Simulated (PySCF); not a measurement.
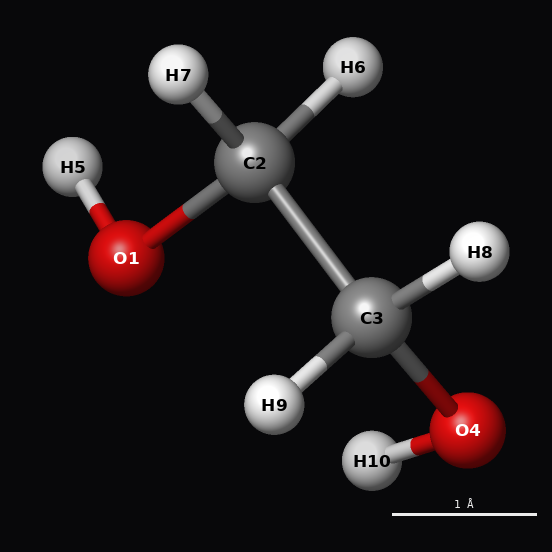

Numbered structure. The computed structure is the end point of a PBE0-D3(BJ)/def2-SVP optimisation. No frequency run is at hand to confirm it as a minimum.

List the bonds and their lengths.

```csv
bond,length (Å),order
O1–C2,1.410,single
O1–H5,0.961,single
C2–C3,1.512,single
C2–H6,1.107,single
C2–H7,1.108,single
C3–O4,1.397,single
C3–H8,1.102,single
C3–H9,1.110,single
O4–H10,0.967,single
```

Cost: the PBE0-D3(BJ)/def2-SVP geometry optimisation behind this (10 atoms in its input) took 13 s of wall time on one thread (processor not recorded).
